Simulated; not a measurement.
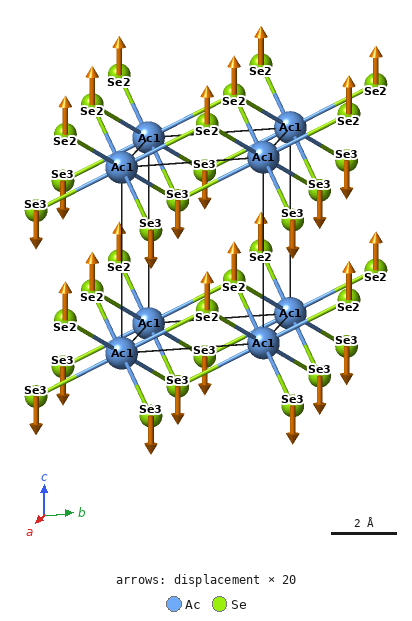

A relaxation of solid AcSe2 (built on the CdI2 type) (coarse preliminary run). The starting structure is drawn; orange arrows show the displacements (the part carried along by the change of the cell is left out), magnified 20 times.

A ball-and-stick model of the cell of the calculation, seen slightly off an axis.

Case: volume 36.929 Å^3/atom.

Computed with DFT PBE, scalar-relativistic, plane waves, PAW.

Input
```yaml
crystal:
  lattice:
    - [4.6660157548, 0.0, 0.0]
    - [-2.3330078774, 4.0408881781, 0.0]
    - [0.0, 0.0, 5.8758063347]
  atoms:
    - { symbol: Ac, position: [0.0, 0.0, 0.0] }
    - { symbol: Se, position: [0.3333333333, 0.6666666667, 0.2499255889] }
    - { symbol: Se, position: [0.6666666667, 0.3333333333, 0.7500744111] }
basis:
  ecutwfc: 600
  ecutrho_ratio: 5
kpoints:
  mp_grid: { grid: [6, 6, 4] }
hamiltonian:
  xc: pbe
scf:
  occupations: { method: gaussian, width: 0.05 }
output:
  forces: true
  stress: true
  eigenvalues: true
relax:
  f_tol: 0.04
  max_steps: 40
  cell: { stress_tol: 0.4, fix: [volume] }
```

Command:
```bash
dft run input.yaml --threads 2 --pin off --max-ram 3072MiB --backend cpu --events-out ev --progress --plain --runs-dir out
```

Question: Atoms of which element are displaced furthest, and by how much?

Answer: Selenium: up to 0.062 Å, against 0.000 Å for actinium.

Question: Describe the change and its energy.

Answer: The energy falls by 11.0 meV per atom in 2 accepted moves (3 points after the start). Largest force component: 0.26 eV/Å at the start, 0.032 eV/Å at the end. The pressure goes from 1.25 to −0.39 GPa. The SCF was repeated once at an unchanged geometry on a basis and grid sized afresh for the cell, which shifted the energy by less than 0.05 meV per atom at most. The largest moves relative to the cell, 0.062 Å, are those of Se2 and Se3. Se3 goes along −c. Ac stays in place. The drawn cell changes at constant volume: a = b 4.666 → 4.738 Å (+1.5 %), c 5.876 → 5.699 Å (−3.0 %). Near-neighbour distances that change, for instance: Ac1–Se2 3.068 → 3.113 Å. The space group stays P-3m1 (No. 164). Cost: 18 s on 2 threads of Arm Neoverse V2, on a shared host, peak memory 0.67 GiB.
